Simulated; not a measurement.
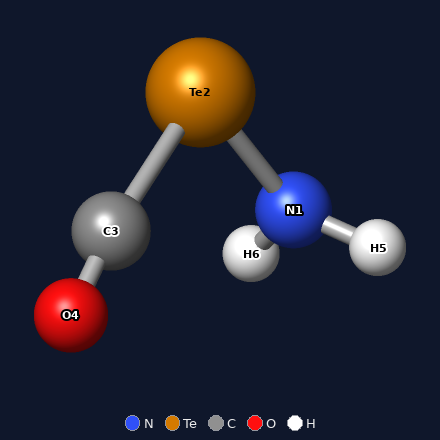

The system is CH₂NOTe, SMILES N[Te][C+]=O, charge +1; the picture shows the reference structure. First axis: bond length N1–Te2. Second axis: bond length N1–H6. Nothing is relaxed (all other coordinates rigid). The grid has 15 × 15 points. Energies are in eV, from the lowest grid point. The reference is spin-restricted, which grows unreliable where a bond is stretched far. All numbers below come from RKS SPW92 (LDA)/def2-TZVP.

Its coordinates:

```xyz
6

N    -0.5894    1.0885   -0.2582
Te    0.8455    0.6322    0.9396
C     0.9027   -1.4250    0.4583
O     0.8119   -2.4913    0.0983
H    -0.4081    1.2610   -1.2483
H    -1.5627    0.9345    0.0103
```

Range: bond length N1–Te2 from 1.616 to 2.501 Å; bond length N1–H6 from 0.837 to 1.532 Å.

What landscape does the calculation give?

The lowest grid point is at bond length N1–Te2 = 1.932 Å, bond length N1–H6 = 1.036 Å. No other kind of well shows on this grid. The highest grid point, bond length N1–Te2 = 1.616 Å, bond length N1–H6 = 1.532 Å, lies 4.24 eV above the lowest. Round the minimum the two coordinates are nearly uncoupled.

| bond length N1–H6 ↓, bond length N1–Te2 → | 1.616 | 1.679 | 1.743 | 1.806 | 1.869 | 1.932 | 1.996 | 2.059 | 2.122 | 2.185 | 2.248 | 2.312 | 2.375 | 2.438 | 2.501 |
| --- | --- | --- | --- | --- | --- | --- | --- | --- | --- | --- | --- | --- | --- | --- | --- |
| 1.532 | 4.24 | 3.32 | 2.72 | 2.38 | 2.22 | 2.20 | 2.28 | 2.42 | 2.62 | 2.85 | 3.10 | 3.36 | 3.63 | 3.88 | 4.13 |
| 1.482 | 4.01 | 3.08 | 2.48 | 2.13 | 1.96 | 1.93 | 2.01 | 2.16 | 2.35 | 2.58 | 2.83 | 3.10 | 3.36 | 3.62 | 3.87 |
| 1.433 | 3.78 | 2.84 | 2.23 | 1.87 | 1.70 | 1.67 | 1.74 | 1.89 | 2.08 | 2.31 | 2.56 | 2.83 | 3.09 | 3.35 | 3.60 |
| 1.383 | 3.53 | 2.59 | 1.97 | 1.61 | 1.43 | 1.40 | 1.47 | 1.62 | 1.81 | 2.04 | 2.29 | 2.55 | 2.82 | 3.08 | 3.33 |
| 1.334 | 3.29 | 2.34 | 1.71 | 1.35 | 1.17 | 1.14 | 1.21 | 1.35 | 1.54 | 1.77 | 2.02 | 2.29 | 2.55 | 2.81 | 3.07 |
| 1.284 | 3.05 | 2.09 | 1.46 | 1.09 | 0.91 | 0.88 | 0.94 | 1.08 | 1.28 | 1.51 | 1.76 | 2.02 | 2.29 | 2.55 | 2.81 |
| 1.234 | 2.82 | 1.85 | 1.22 | 0.85 | 0.67 | 0.63 | 0.69 | 0.83 | 1.03 | 1.26 | 1.51 | 1.77 | 2.04 | 2.30 | 2.56 |
| 1.185 | 2.61 | 1.64 | 1.00 | 0.63 | 0.45 | 0.41 | 0.47 | 0.61 | 0.80 | 1.03 | 1.28 | 1.55 | 1.82 | 2.08 | 2.34 |
| 1.135 | 2.43 | 1.46 | 0.82 | 0.44 | 0.26 | 0.21 | 0.28 | 0.42 | 0.61 | 0.84 | 1.09 | 1.36 | 1.63 | 1.89 | 2.15 |
| 1.085 | 2.30 | 1.33 | 0.68 | 0.30 | 0.11 | 0.07 | 0.13 | 0.27 | 0.47 | 0.70 | 0.95 | 1.22 | 1.49 | 1.75 | 2.01 |
| 1.036 | 2.24 | 1.26 | 0.61 | 0.23 | 0.04 | 0.00 | 0.06 | 0.20 | 0.39 | 0.62 | 0.88 | 1.15 | 1.42 | 1.69 | 1.95 |
| 0.986 | 2.27 | 1.29 | 0.64 | 0.26 | 0.07 | 0.02 | 0.09 | 0.23 | 0.42 | 0.65 | 0.90 | 1.17 | 1.45 | 1.72 | 1.98 |
| 0.937 | 2.43 | 1.44 | 0.79 | 0.41 | 0.22 | 0.18 | 0.24 | 0.38 | 0.57 | 0.80 | 1.06 | 1.33 | 1.60 | 1.87 | 2.14 |
| 0.887 | 2.76 | 1.78 | 1.13 | 0.75 | 0.56 | 0.51 | 0.57 | 0.71 | 0.91 | 1.14 | 1.39 | 1.67 | 1.94 | 2.21 | 2.48 |
| 0.837 | 3.34 | 2.36 | 1.71 | 1.32 | 1.13 | 1.09 | 1.15 | 1.29 | 1.49 | 1.72 | 1.98 | 2.25 | 2.53 | 2.80 | 3.07 |

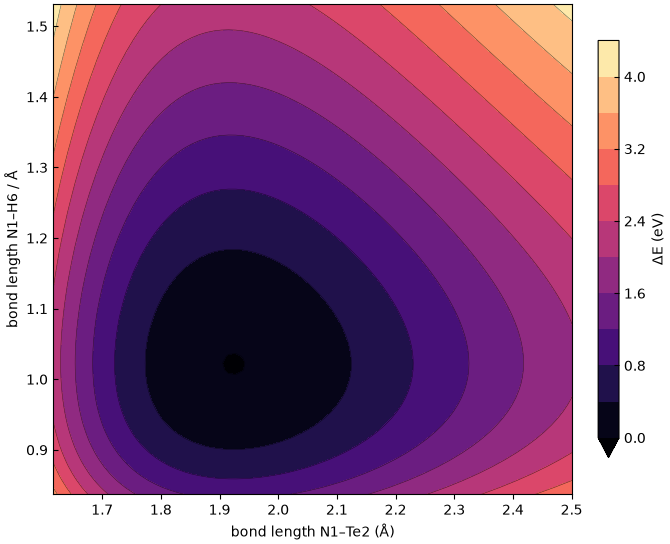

In the figure: filled contours. Between grid points the surface is interpolated.

Each point was launched as `dft run input.yaml --threads 1 --pin off --max-ram 2560MiB --backend cpu --events-out ev --progress --plain --runs-dir out`. The whole map (225 points run) took 8.7 min on 1 thread of Intel(R) Xeon(R) Platinum 8375C CPU @ 2.90GHz (Ice Lake), on a shared host.
